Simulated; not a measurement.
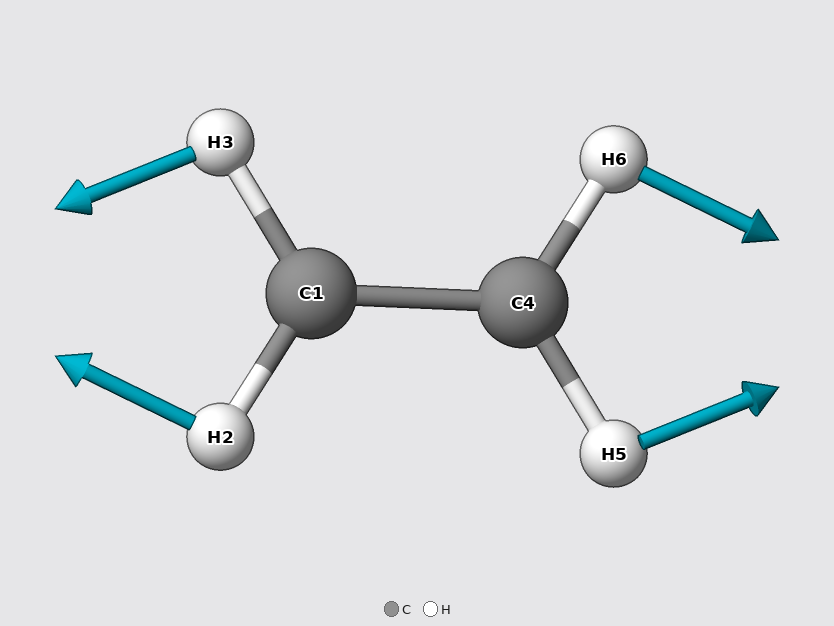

The arrows show one normal mode. Harmonic vibrations computed with RKS PBE0-D4/def2-TZVP at a stationary point of the same level.

What kind of motion is it?

Mostly H–C–H bending.

At what wavenumber does it lie?

1381 cm⁻¹; it is mode 6 of 12 counted from the lowest.

Cost: the PBE0-D4/def2-TZVP vibrational analysis behind this (6 atoms in its input) took 12 s on 2 threads (processor not recorded). The program was a development build.
